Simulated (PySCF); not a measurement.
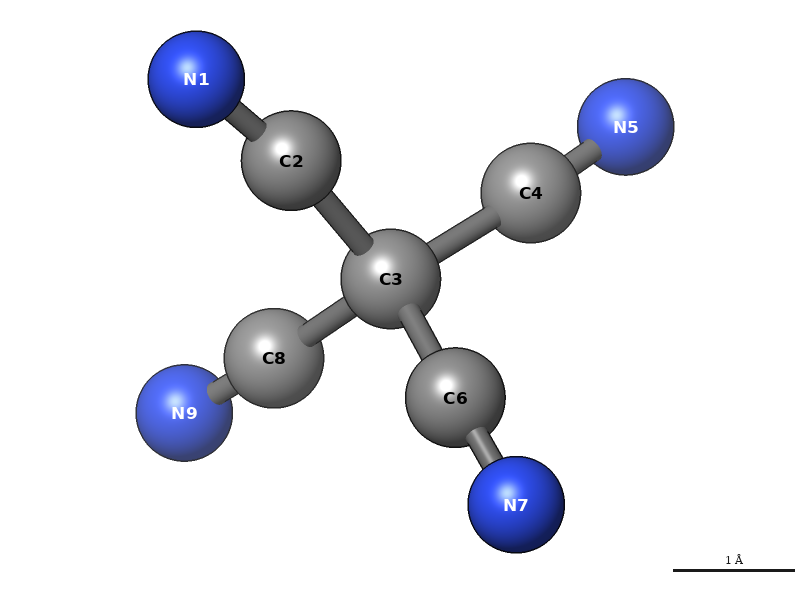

Geometry: a frame of a GFN2-xTB molecular-dynamics simulation, not a minimum.

How are the neighbours of atom 4 arranged?

C4 has 2 neighbours (C3 at 1.51, N5 at 1.14 Å); the arrangement is linear.

What is the geometry at C8?

C8 has 2 neighbours (C3 at 1.46, N9 at 1.12 Å); the arrangement is linear.

Describe the coordination of atom 3.

C3 has 4 neighbours (C2 at 1.49, C4 at 1.51, C6 at 1.44, C8 at 1.46 Å); the arrangement is tetrahedral.

Cost: the PBE0/pcSseg-1 NMR shielding run behind this (9 atoms in its input) took 41 s (wall time) on one thread (processor not recorded).
